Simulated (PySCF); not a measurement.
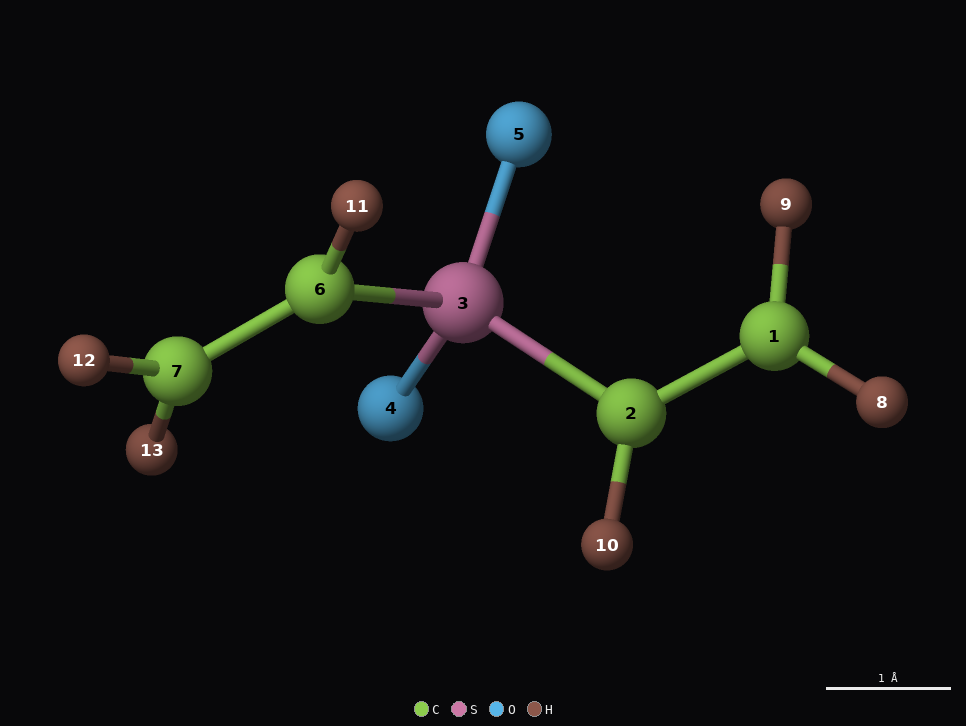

The view is orthographic, and the bar gives the scale. The computed structure is the end point of a PBE0-D3(BJ)/def2-SVP optimisation. No frequency run is at hand to confirm it as a minimum.

Write Cartesian coordinates in Å in the frame of the picture: x to the right, y up, z towards the viewer, origin at the mean of the atomic positions.

```xyz
13
C4H6O2S
C    2.44   0.03   0.12
C    1.28  -0.59  -0.09
S   -0.08   0.30  -0.80
O   -0.66  -0.55  -1.83
O    0.37   1.66  -1.09
C   -1.23   0.41   0.54
C   -2.38  -0.25   0.47
H    3.31  -0.50   0.51
H    2.53   1.10  -0.12
H    1.09  -1.65   0.09
H   -0.93   1.08   1.35
H   -3.14  -0.16   1.25
H   -2.59  -0.89  -0.40
```

Timing: the PBE0-D3(BJ)/def2-SVP geometry optimisation behind this (13 atoms in its input) took 41 s on one thread (processor not recorded).
